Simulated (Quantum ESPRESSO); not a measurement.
# Electron bands of SnSeS

A single layer of SnSeS with a hexagonal cell, 3.1 Å from its lowest to its highest nuclei; a = 3.789 Å in the plane. These bands were computed with PBE in Quantum ESPRESSO (a plane-wave cutoff of 1415 eV). Dots are the computed points. Zero is the top of the valence band.

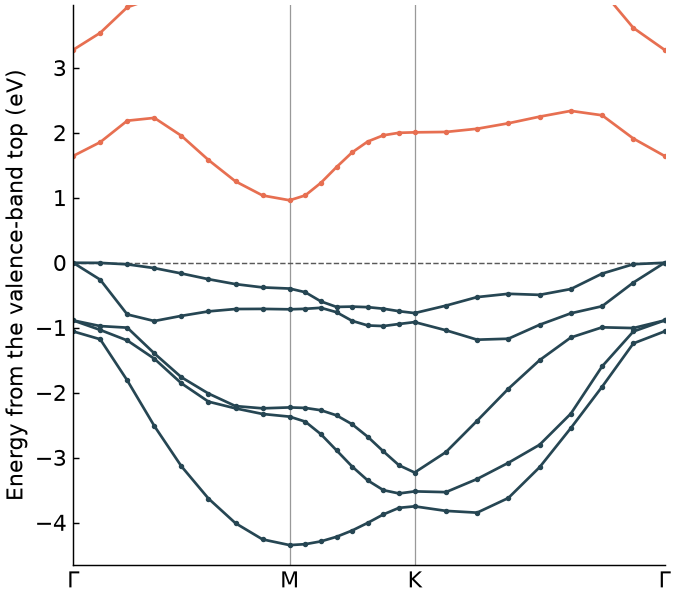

Along this path the valence-band top lies at Γ and the conduction-band bottom at M. The gap between them is 0.96 eV and indirect; the smallest vertical gap is 1.36 eV, at M. The uppermost set of filled bands, five in number, spans 4.3 eV on these lines. PBE as a rule gives too small a gap, so the measured one is probably larger. Spin–orbit coupling is left out.

Measured cost of this study's runs, whether or not they are used above (Quantum ESPRESSO's pw.x, PBE, SnSeS, 3 atoms, cutoff 104 Ry), all on 4 MPI ranks of Arm Neoverse V1, shared host:

| run | k-mesh | wall time |
| --- | --- | --- |
| SCF | 9×9×1 | 46 s |
| bands at fixed density | – | 23 s |

Each time is that of one step. Some steps read the files of earlier runs, which need not all be listed here.

[This study's Quantum ESPRESSO runs used version 7.5.]
